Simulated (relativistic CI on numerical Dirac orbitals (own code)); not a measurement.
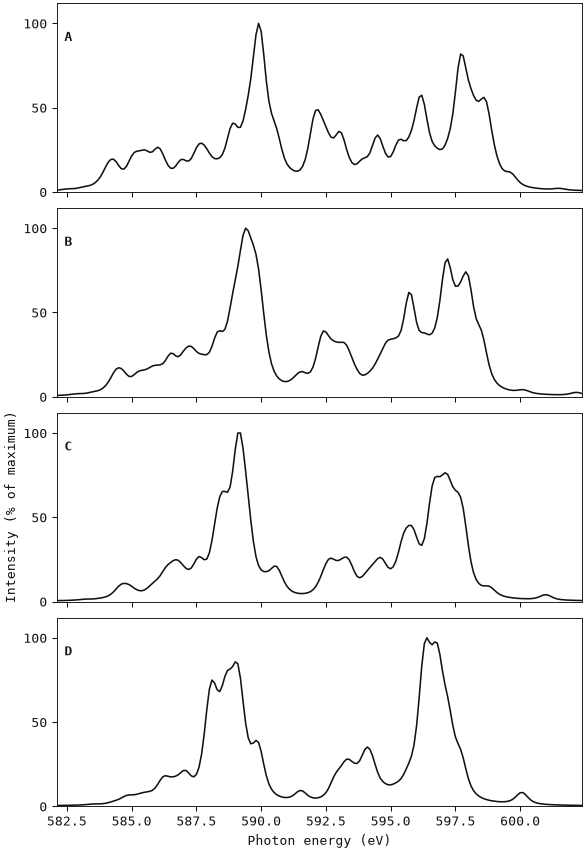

L₂,₃ X-ray absorption of Cr⁵⁺, [Ar] 3d, in 4 environments. Multiplet model: relativistic Dirac–Coulomb–Breit theory, one configuration a step, Slater integrals scaled by 0.7, 300 K, Voigt broadening (Lorentzian 0.4 eV, Gaussian 0.3 eV full widths), computed with a radial Dirac CI code.

(1) a field of Oh symmetry with 10Dq = 20,650 cm⁻¹
(2) a field of Oh symmetry with 10Dq = 13,250 cm⁻¹
(3) a field of Oh symmetry with 10Dq = 28,050 cm⁻¹
(4) a field of Oh symmetry with 10Dq = 5,900 cm⁻¹

Question: Match the spectra to the environments.

Answer: A is (3), maxima at 585.5 eV (25), 586.0 eV (27), 587.7 eV (29), 588.9 eV (41), 589.9 eV (100), 592.2 eV (49), 593.0 eV (36), 594.5 eV (34), 595.4 eV (31), 596.2 eV (57), 597.7 eV (82) and 598.6 eV (56); B is (1), maxima at 584.5 eV (17), 586.5 eV (26), 587.2 eV (30), 589.4 eV (100), 591.6 eV (15), 592.4 eV (39), 595.7 eV (62), 597.2 eV (82) and 597.9 eV (74); C is (2), maxima at 584.7 eV (11), 586.7 eV (25), 587.6 eV (27), 589.2 eV (100), 590.5 eV (21), 592.7 eV (26), 593.3 eV (26), 594.6 eV (26), 595.7 eV (45) and 597.1 eV (76); D is (4), maxima at 586.3 eV (18), 587.0 eV (21), 588.1 eV (75), 589.0 eV (86), 589.8 eV (39), 591.5 eV (9), 593.3 eV (28), 594.1 eV (35), 596.4 eV (100), 596.7 eV (98) and 600.1 eV (8) (heights in % of each maximum). The ground-state spin is S = 0.50 in all.

Limits of the model: free-ion energies, so absolute edge positions are off by a few eV from solids.
